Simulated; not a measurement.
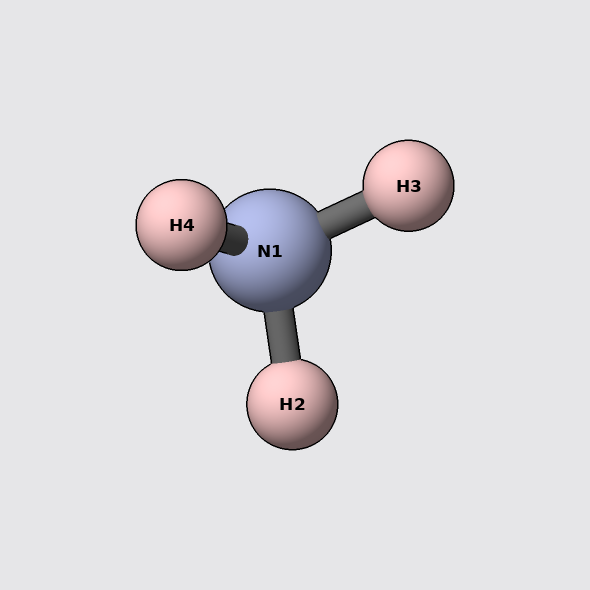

The questions are on Mulliken charges. Computed geometry: PBE0-D4/def2-TZVP optimisation. Properties computed with RKS PBE0-D4/def2-TZVP.

Give the Mulliken charges atom by atom.

```csv
atom,value (e)
N1,−0.70
H2,0.23
H3,0.23
H4,0.23
```

Mulliken values depend strongly on the basis set and can even reverse the polarity of a bond.

A run of the PBE0-D4/def2-TZVP vibrational analysis behind this (4 atoms in its input) took 1.3 s (wall time) on 4 threads of Arm Neoverse V2. The host was shared with other jobs. The program was a development build.
